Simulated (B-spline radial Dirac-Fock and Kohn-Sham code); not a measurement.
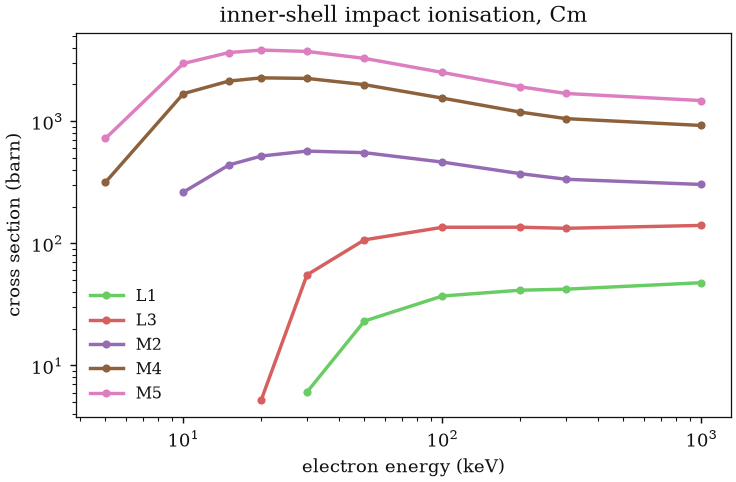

Figure. Inner-shell ionisation cross sections by electron impact. It refers to the curium atom. Method: the relativistic binary-encounter-Bethe model (direct ionisation alone) (computed with a radial B-spline solver). The model is low by up to a factor of two for deep shells of heavy atoms.

Describe what the figure shows.

L1 (bound by 24.53 keV) is largest at 1.0 MeV among the points computed, 47.6 b; L3 (bound by 18.97 keV) is largest at 1.0 MeV among the points computed, 140 b; M2 (bound by 5.937 keV) is largest at 30 keV among the points computed, 569 b; M4 (bound by 4.224 keV) is largest at 20 keV among the points computed, 2260 b; M5 (bound by 4.009 keV) is largest at 20 keV among the points computed, 3820 b.
